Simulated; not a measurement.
**HfN/SiC/TaN: the effect of an inserted layer**

What does a monolayer at the interface do to tunnelling in HfN/SiC/TaN? The lower electrode is HfN rock salt(111), the upper one TaN rock salt(111); the barrier is SiC zinc blende(111) (whole bilayers). In the first transport cell, after relaxation, the nearest pair of electrode and barrier is N–C at 3.35 Å, at a slant, too long for a bond, at the lower face and Ta–Si at 2.97 Å, at a slant, at the upper one. A gap without bonds adds to the barrier. Added layers are forced onto the same net, whatever their own spacing. All share a net of side 3.15 Å, which strains the lower electrode by -1.7 %, the upper one by +0.8 % and the barrier by +1.7 %, against typed lattice constants near PBE's. The first steps treat the bulk electrodes alone.

Main program and level: unnamed code; PBE DFT, plane waves, PAW files, in the first sound run; inputs show where later runs differ.

## Step 1: Starting point

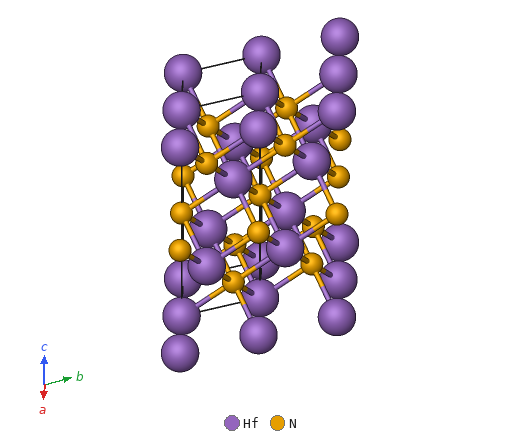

Start, viewed from a free direction; hafnium purple, nitrogen orange. 2×2×1 cells are drawn. Bonds to atoms that aren't drawn are left out. Some periodic images of atoms are drawn too.

## Step 2: Layer spacing of the electrode, electrode HfN rock salt(111)

The electrode is held to the junction's net and relaxed along the normal; its spacing is used for the ideal lead layers.

Input file input.yaml:

```yaml
crystal:
  lattice:
    - [3.15, 0.0, 0.0]
    - [-1.575, 2.7279800219, 0.0]
    - [0.0, 0.0, 7.9373983863]
  atoms:
    - { symbol: Hf, position: [0.0, 0.0, 0.0] }
    - { symbol: "N", position: [0.3333333333, 0.6666666667, 0.1666666667] }
    - { symbol: Hf, position: [0.6666666667, 0.3333333333, 0.3333333333] }
    - { symbol: "N", position: [0.0, 0.0, 0.5] }
    - { symbol: Hf, position: [0.3333333333, 0.6666666667, 0.6666666667] }
    - { symbol: "N", position: [0.6666666667, 0.3333333333, 0.8333333333] }
kpoints:
  mp_grid: { grid: [12, 12, 4] }
scf:
  occupations: { method: fermi_dirac, width: 0.1 }
  max_iter: 150
hamiltonian:
  xc: pbe
relax:
  f_tol: 0.01
  max_steps: 40
  cell: { fix: [a, b, angles] }
```

Command:

```console
$ dft run input.yaml --threads 4 --pin off --max-ram 10240MiB --backend cpu --events-out ev --progress --plain --runs-dir out
```

Numbers of over 12 decimals in the logs are rounded to 6 here.

What it wrote:

```text
Engine: dft, aarch64-unknown-linux-gnu
Pseudopotentials: kind: paw
Pseudopotential: Hf, paw, valence charge 26, recommended cutoff 420 eV (normal), Hf.paw
Pseudopotential: N, paw, valence charge 5, recommended cutoff 420 eV (normal), N.paw
Functional definition: PBE
  parameter kappa = 0.804
  parameter beta = 0.066725
  exchange = pbe_x(kappa = kappa, mu = beta*pi^2/3)
  correlation = pbe_c(beta = beta)
Crystal: 6 atoms, lattice volume = 68.207 Å³
Basis set: ecut = 420 eV, 1299 PW (Γ), exchange–correlation on 48×48×108 points (8 copies of the dense FFT grid, shifted against one another)
Bands: 56, of which v1, the nominal top of the filled ones, is band 47 counted from 1 (46 counted from 0)
Symmetry: 36 space group operations
Space group: R-3m (ITA 166), of the structure as read, at distance tolerance 4.1e-5 Å
k-points: 69 of 576
Non-local potential: Hf, projectors of the file, l = 0: 3, l = 1: 2, l = 2: 2, l = 3: 3
Non-local potential: N, projectors of the file, l = 0: 2, l = 1: 2, l = 2: 1
PAW form: soft (Blöchl's): semilocal exchange-correlation on the pseudo side does not see the compensation charge
PAW one-centre angular grid: Hf, 590 points (default); XC on 64 Gauss nodes
PAW one-centre angular grid: N, 110 points (default); XC on 64 Gauss nodes
Initial density: superposition of atomic densities (neutral atoms: chi_scale 0, normalization atom), corrected by the library's trained network
Initial wavefunctions: pseudopotential atomic-orbital guess
Functional: x = pbe(κ = 0.804, μ = 0.219515), c = pbe(β = 0.066725)
SCF iter   1: F=—  HF=-48326.008783 eV  |F-HF|=—  |Δ(HF+E_count)|=         —  Δρ=5.34e-3  dr2=2.30e-2  ethr=1.77e-3  ⟨swp⟩=5.0  Hψ=11653  notcnv=0  defer=2
preconditioner: auto → Kerker (q_TF=auto, 2.873 Å⁻¹)  [metal: Δε(μ)=0.013 eV  Ē_g=18.168 eV  σ=0.100 eV  W_gap=0.03  n_scr=36 (ndim 8)  ℏωp=41.9 eV  f_vac=0.000  D(μ)=1.71/eV (n_scr^D=4)]
SCF iter   2: F=—  HF=-48326.003243 eV  |F-HF|=—  |Δ(HF+E_count)|=   5.54e-3  Δρ=1.44e-3  dr2=1.19e-3  ethr=2.48e-5  ⟨swp⟩=2.0  Hψ=6741  notcnv=0  defer=6
SCF iter   3: F=—  HF=-48326.002814 eV  |F-HF|=—  |Δ(HF+E_count)|=   4.29e-4  Δρ=7.66e-4  dr2=2.50e-4  ethr=1.28e-6  ⟨swp⟩=2.0  Hψ=5984  notcnv=0  defer=6
SCF iter   4: F=—  HF=-48326.002763 eV  |F-HF|=—  |Δ(HF+E_count)|=   5.13e-5  Δρ=3.45e-4  dr2=3.31e-5  ethr=2.69e-7  ⟨swp⟩=2.0  Hψ=6968  notcnv=0  defer=6
SCF iter   5: F=—  HF=-48326.002737 eV  |F-HF|=—  |Δ(HF+E_count)|=   2.52e-5  Δρ=6.70e-5  dr2=1.16e-6  ethr=3.56e-8  ⟨swp⟩=2.2  Hψ=6360  notcnv=0  defer=6
SCF iter   6: F=—  HF=-48326.002737 eV  |F-HF|=—  |Δ(HF+E_count)|=   2.86e-7  Δρ=1.19e-5  dr2=5.96e-8  ethr=1.08e-10  ⟨swp⟩=6.0  Hψ=17509  notcnv=0
SCF iter   7: F=-48326.002737 eV  HF=-48326.002737 eV  |F-HF|=2.59e-9  |Δ(HF+E_count)|=   6.01e-9  Δρ=2.65e-6  dr2=2.92e-9  ethr=6.40e-11  ⟨swp⟩=4.5  Hψ=14180  notcnv=0
SCF 1 converged in 7 iterations: F = -48326.002737 eV  dr2 = 2.92e-9
  greatest PAW one-centre occupation: 0.998 electrons in one spin orbital (limit 2), on the Hf atom at site 4 (counted from 0), in its partial waves of l = 0
relax step   1: F+E_penalty+E_count = -48326.00273715 eV  Δ(F+E_penalty+E_count) = +0.000e0 eV  max|allowed force component| = 1.268e-27 eV/Å  Δτ_max = 0.0000 Å  P = +9.609 GPa  Ω = 68.207 Å³  fix = [a, b, alpha, beta, gamma]  reactions: a +11.930, b +11.930 GPa  (7 SCF iters, dr2 threshold 1.00e-7 eV, accepted)
Crystal: 6 atoms, lattice volume = 69.477 Å³
Basis set: ecut = 420 eV, 1359 PW (Γ), exchange–correlation on 48×48×108 points (8 copies of the dense FFT grid, shifted against one another)
Initial density: handed on by an earlier stage of this run
Initial wavefunctions: those handed on with the density
iter 1 solved again at ethr=7.26e-6 eV; its pass at ethr=3.10e-3 eV (dr2=6.75e-3 eV) is discarded
SCF iter   1: F=—  HF=-48326.006354 eV  |F-HF|=—  |Δ(HF+E_count)|=         —  Δρ=3.17e-3  dr2=6.66e-3  ethr=7.26e-6  ⟨swp⟩=1.2  Hψ=17563  notcnv=0
preconditioner: auto → Kerker (q_TF=auto, 2.864 Å⁻¹)  [metal: Δε(μ)=0.011 eV  Ē_g=18.127 eV  σ=0.100 eV  W_gap=0.03  n_scr=36 (ndim 8)  ℏωp=41.6 eV  f_vac=0.000  D(μ)=1.69/eV (n_scr^D=4)]
SCF iter   2: F=—  HF=-48326.004898 eV  |F-HF|=—  |Δ(HF+E_count)|=   1.46e-3  Δρ=1.17e-3  dr2=8.93e-4  ethr=7.16e-6  ⟨swp⟩=2.0  Hψ=6164  notcnv=0
SCF iter   3: F=—  HF=-48326.004732 eV  |F-HF|=—  |Δ(HF+E_count)|=   1.66e-4  Δρ=5.70e-4  dr2=2.43e-4  ethr=9.60e-7  ⟨swp⟩=2.2  Hψ=6179  notcnv=0
SCF iter   4: F=—  HF=-48326.004629 eV  |F-HF|=—  |Δ(HF+E_count)|=   1.03e-4  Δρ=2.70e-4  dr2=4.72e-5  ethr=2.61e-7  ⟨swp⟩=2.0  Hψ=7075  notcnv=0
SCF iter   5: F=—  HF=-48326.004573 eV  |F-HF|=—  |Δ(HF+E_count)|=   5.55e-5  Δρ=9.33e-5  dr2=3.12e-6  ethr=5.08e-8  ⟨swp⟩=2.0  Hψ=7081  notcnv=0
SCF iter   6: F=—  HF=-48326.004576 eV  |F-HF|=—  |Δ(HF+E_count)|=   2.10e-6  Δρ=2.46e-5  dr2=3.56e-7  ethr=6.45e-10  ⟨swp⟩=5.0  Hψ=15418  notcnv=0
SCF iter   7: F=-48326.004575 eV  HF=-48326.004575 eV  |F-HF|=2.03e-8  |Δ(HF+E_count)|=   1.55e-7  Δρ=6.84e-6  dr2=2.45e-8  ethr=3.83e-10  ⟨swp⟩=4.6  Hψ=14079  notcnv=0
SCF 2 converged in 7 iterations: F = -48326.004575 eV  dr2 = 2.45e-8
relax step   2: F+E_penalty+E_count = -48326.00457536 eV  Δ(F+E_penalty+E_count) = -1.838e-3 eV  max|allowed force component| = 3.010e-27 eV/Å  Δτ_max = 0.0000 Å  P = +4.218 GPa  Ω = 69.477 Å³  energy of the carried Pulay correction = -3.999e-3 eV  fix = [a, b, alpha, beta, gamma]  reactions: a +8.020, b +8.020 GPa  (7 SCF iters, dr2 threshold 6.00e-7 eV, accepted)
Crystal: 6 atoms, lattice volume = 68.962 Å³
Basis set: ecut = 420 eV, 1335 PW (Γ), exchange–correlation on 48×48×108 points (8 copies of the dense FFT grid, shifted against one another)
iter 1 solved again at ethr=1.14e-6 eV; its pass at ethr=3.10e-3 eV (dr2=1.06e-3 eV) is discarded
SCF iter   1: F=—  HF=-48326.012080 eV  |F-HF|=—  |Δ(HF+E_count)|=         —  Δρ=1.26e-3  dr2=1.03e-3  ethr=1.14e-6  ⟨swp⟩=2.1  Hψ=16893  notcnv=0
preconditioner: auto → Kerker (q_TF=auto, 2.868 Å⁻¹)  [metal: Δε(μ)=0.040 eV  Ē_g=18.143 eV  σ=0.100 eV  W_gap=0.10  n_scr=36 (ndim 8)  ℏωp=41.7 eV  f_vac=0.000  D(μ)=1.70/eV (n_scr^D=4)]
SCF iter   2: F=—  HF=-48326.011858 eV  |F-HF|=—  |Δ(HF+E_count)|=   2.21e-4  Δρ=4.76e-4  dr2=1.43e-4  ethr=1.11e-6  ⟨swp⟩=2.0  Hψ=6165  notcnv=0
SCF iter   3: F=—  HF=-48326.011793 eV  |F-HF|=—  |Δ(HF+E_count)|=   6.53e-5  Δρ=2.26e-4  dr2=3.78e-5  ethr=1.54e-7  ⟨swp⟩=2.8  Hψ=7176  notcnv=0
SCF iter   4: F=—  HF=-48326.011788 eV  |F-HF|=—  |Δ(HF+E_count)|=   4.60e-6  Δρ=9.90e-5  dr2=6.17e-6  ethr=4.06e-8  ⟨swp⟩=2.0  Hψ=7075  notcnv=0
SCF iter   5: F=-48326.011780 eV  HF=-48326.011780 eV  |F-HF|=1.40e-7  |Δ(HF+E_count)|=   8.31e-6  Δρ=3.71e-5  dr2=5.02e-7  ethr=6.45e-10  ⟨swp⟩=3.8  Hψ=18365  notcnv=0
SCF 3 converged in 5 iterations: F = -48326.011780 eV  dr2 = 5.02e-7
relax step   3: F+E_penalty+E_count = -48326.01178007 eV  Δ(F+E_penalty+E_count) = -7.205e-3 eV  max|allowed force component| = 1.605e-26 eV/Å  Δτ_max = 0.0000 Å  P = +6.338 GPa  Ω = 68.962 Å³  energy of the carried Pulay correction = -2.386e-3 eV  fix = [a, b, alpha, beta, gamma]  reactions: a +9.546, b +9.546 GPa  (5 SCF iters, dr2 threshold 6.00e-7 eV, accepted)
[...]
relax step   4: F+E_penalty+E_count = -48326.01182146 eV  Δ(F+E_penalty+E_count) = -4.139e-5 eV  max|allowed force component| = 1.258e-28 eV/Å  Δτ_max = 0.0000 Å  P = +6.390 GPa  Ω = 68.950 Å³  energy of the carried Pulay correction = -2.348e-3 eV  fix = [a, b, alpha, beta, gamma]  reactions: a +9.583, b +9.583 GPa  (5 SCF iters, dr2 threshold 1.54e-8 eV, accepted)
[...]
relax step   5: F+E_penalty+E_count = -48326.01429962 eV  Δ(F+E_penalty+E_count) = -2.478e-3 eV  max|allowed force component| = 8.041e-29 eV/Å  Δτ_max = 0.0000 Å  P = +6.434 GPa  Ω = 68.950 Å³  fix = [a, b, alpha, beta, gamma]  reactions: a +9.606, b +9.606 GPa  stress off target by 9.10e-2 GPa on what of the cell is left free  SCF on the basis re-selected at this cell (its energy is not comparable with the rows above)  (6 SCF iters)
[...]
relax step   6: F+E_penalty+E_count = -48326.01426164 eV  Δ(F+E_penalty+E_count) = +3.799e-5 eV  max|allowed force component| = 1.303e-27 eV/Å  Δτ_max = 0.0000 Å  P = +6.377 GPa  Ω = 68.963 Å³  energy of the carried Pulay correction = -4.196e-5 eV  fix = [a, b, alpha, beta, gamma]  reactions: a +9.565, b +9.565 GPa  (4 SCF iters, dr2 threshold 2.07e-8 eV, accepted)
iter 1 solved again at ethr=1.36e-8 eV; its pass at ethr=3.10e-3 eV (dr2=1.26e-5 eV) is discarded
SCF iter   1: F=—  HF=-48326.014307 eV  |F-HF|=—  |Δ(HF+E_count)|=         —  Δρ=2.80e-6  dr2=4.46e-9  ethr=1.36e-8  ⟨swp⟩=4.1  Hψ=24764  notcnv=0
SCF iter   2: F=—  HF=-48326.014272 eV  |F-HF|=—  |Δ(HF+E_count)|=   3.56e-5  Δρ=1.18e-6  dr2=1.04e-9  ethr=4.79e-12  ⟨swp⟩=3.8  Hψ=10534  notcnv=0
SCF iter   3: F=—  HF=-48326.014272 eV  |F-HF|=—  |Δ(HF+E_count)|=  3.78e-10  Δρ=8.30e-7  dr2=5.85e-10  ethr=1.12e-12  ⟨swp⟩=2.1  Hψ=5894  notcnv=0
SCF iter   4: F=—  HF=-48326.014272 eV  |F-HF|=—  |Δ(HF+E_count)|=  7.28e-11  Δρ=3.14e-7  dr2=6.62e-11  ethr=1.00e-12  ⟨swp⟩=2.0  Hψ=7047  notcnv=0
SCF iter   5: F=-48326.014272 eV  HF=-48326.014272 eV  |F-HF|=2.91e-11  |Δ(HF+E_count)|=    0.00e0  Δρ=1.65e-7  dr2=6.63e-12  ethr=1.00e-12  ⟨swp⟩=5.2  Hψ=14735  notcnv=0
SCF 7 converged in 5 iterations: F = -48326.014272 eV  dr2 = 6.63e-12
relax step   7: F+E_penalty+E_count = -48326.01427184 eV  Δ(F+E_penalty+E_count) = -1.020e-5 eV  max|allowed force component| = 1.646e-28 eV/Å  Δτ_max = 0.0000 Å  P = +6.378 GPa  Ω = 68.963 Å³  fix = [a, b, alpha, beta, gamma]  reactions: a +9.565, b +9.565 GPa  stress off target by 4.29e-3 GPa on what of the cell is left free  SCF on the basis re-selected at this cell (its energy is not comparable with the rows above)  (5 SCF iters)
basis re-selected at this cell: Δ(F+E_penalty+E_count) = -1.020e-5 eV, ΔP = +0.001 GPa vs the last step (what re-selecting the basis moved, of the pressure what is left beyond the Pulay correction that the steps carried, after the strain that the cell walked since its last selection, with what the two solves' SCF thresholds leave and, on support functions, any second-order correction that the steps lacked; it is no m [...]
SCF converged after 5 iterations
Free energy (F): -48326.014272 eV
Harris-Foulkes:  -48326.014272 eV  (|F-HF|=2.91e-11)
Internal energy: -48325.958053 eV  (E = F + TS)
E sigma→0 (E₀):  -48325.986162 eV
Entropy (-TS):   -0.056219 eV (-9.370 meV/atom)
Fermi energy:    23.933525 eV
--- Per-component energies (eV) ---
  E_band       = 553.683436
  E_kinetic    = 1672.712433
  E_local      = -14135.604760  (includes V_loc(G=0)·N_el)
  E_nonlocal   = -3595.047408
  E_hartree    = 6717.401069
  E_xc         = -1085.784191
  E_vxc        = -1035.675292  (∫ρ·V_xc dr)
  E_paw        = -21164.658454  (= ΣΔE_a)
  E_vpaw       = 4212.496223  (= ΣTr[D̂ρ^β])
  E_aug_tail   = 0.000289  (compensation charges beyond the density's cutoff)
  E_ewald      = -16734.977030
  E_smearing   = -0.056219  (= −TS)
  E_closure    = 0.000000  (closes the sum)
  Σ components = -48326.014272   (vs F -48326.014272, Δ=0.00e0)
--- Forces (eV/Å), atoms counted from 1 ---
  atom   1  Hf    -0.00000000    -0.00000000     0.00000000
  atom   2  N      0.00000000     0.00000000     0.00000000
  atom   3  Hf     0.00000000     0.00000000     0.00000000
  atom   4  N     -0.00000000     0.00000000     0.00000000
  atom   5  Hf     0.00000000     0.00000000     0.00000000
  atom   6  N      0.00000000    -0.00000000     0.00000000
  max |Σ_I F_I| component: 2.58e-28 eV/Å
--- Stress (GPa, compression-positive) ---
        9.565006       0.000000      -0.000000
       -0.000000       9.565006       0.000000
        0.000000       0.000000       0.004286
  P = ⅓ Tr σ = 6.3781 GPa (63.781 kbar)
--- Relaxed structure (5 steps of the walk, 5 accepted, 2 SCFs on fresh bases) ---
  F+E_penalty+E_count = -48326.01427184 eV   max|allowed force component| = 1.646e-28 eV/Å   (the final SCF, on the basis selected at the relaxed cell)
  cell:  # Å, volume = 68.9633 Å³
    - [3.150000, 0, 0]
    - [-1.575000, 2.727980, 0]
    - [0, 0, 8.025388]
  atoms:
    - { symbol: Hf, position: [0, 0, 0] }
    - { symbol: N, position: [0.333333, 0.666667, 0.166667] }
    - { symbol: Hf, position: [0.666667, 0.333333, 0.333333] }
    - { symbol: N, position: [0, 0, 0.5] }
    - { symbol: Hf, position: [0.333333, 0.666667, 0.666667] }
    - { symbol: N, position: [0.666667, 0.333333, 0.833333] }
```

Wall time 24 s (4 threads of Arm Neoverse V1, shared host); peak memory 0.55 GiB.

This run has no spin polarisation although its electron count is odd.

Relaxation path:

| step | energy less that of the first step (eV) | largest force component (eV/Å) | pressure (GPa) | volume (Å³) |
| --- | --- | --- | --- | --- |
| 1 | 0.0000 | 0.0000 | 9.61 | 68.21 |
| 2 | -0.0018 | 0.0000 | 4.22 | 69.48 |
| 3 | -0.0090 | 0.0000 | 6.34 | 68.96 |
| 4 | -0.0091 | 0.0000 | 6.39 | 68.95 |
| 5* | -0.0116 | 0.0000 | 6.43 | 68.95 |
| 6 | -0.0115 | 0.0000 | 6.38 | 68.96 |
| 7* | -0.0115 | 0.0000 | 6.38 | 68.96 |

Relaxation steps marked * repeat the geometry before them on a plane-wave basis chosen anew for their cell, so energy and pressure can jump there.

Forces are held to the 36 operations that the run works with; a distortion that breaks them can't arise in this run.

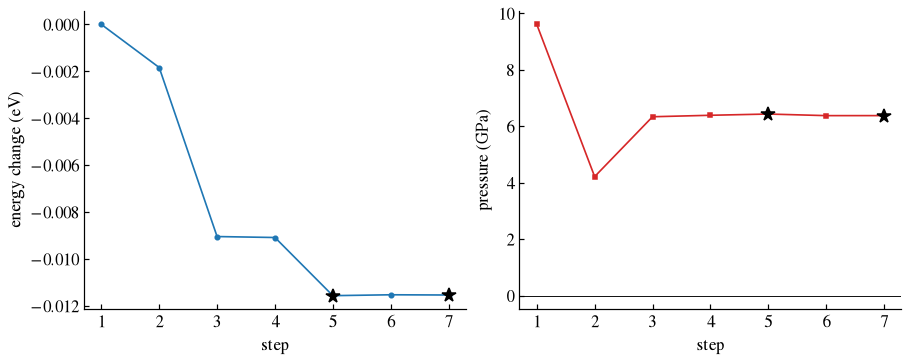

Energy and pressure along the relaxation. Stars mark steps on a basis chosen anew.

| conventional cell, symmetrised | before | after | change |
| --- | --- | --- | --- |
| a (Å) | 3.150 | 3.150 | -0.0 % |
| b (Å) | 3.150 | 3.150 | -0.0 % |
| c (Å) | 7.937 | 8.025 | +1.1 % |
| volume (Å³/atom) | 11.37 | 11.49 | +1.1 % |

The relaxed structure:

```xyz
6
Lattice="3.1500 0.0000 0.0000 -1.5750 2.7280 0.0000 0.0000 0.0000 8.0254" Properties=species:S:1:pos:R:3 pbc="T T T"
Hf    0.0000    0.0000    0.0000
N     0.0000    1.8187    1.3376
Hf    1.5750    0.9093    2.6751
N     0.0000    0.0000    4.0127
Hf    0.0000    1.8187    5.3503
N     1.5750    0.9093    6.6878
```

Numbers from this step:

* free energy: -48326.0143 eV
* Fermi energy: 23.93 eV
* pressure: 6.378 GPa

(Continued in part 2 of 8.)

[Logs are printed without paths, hosts, clocks, repeated set-up lines and the standing remarks that a program may print on its own settings, such as how far it seeks lower states.]

[Hosts, paths, dates, database ids (printed as entryN), source tags and the programs' standing remarks are cut or masked in the printed files.]
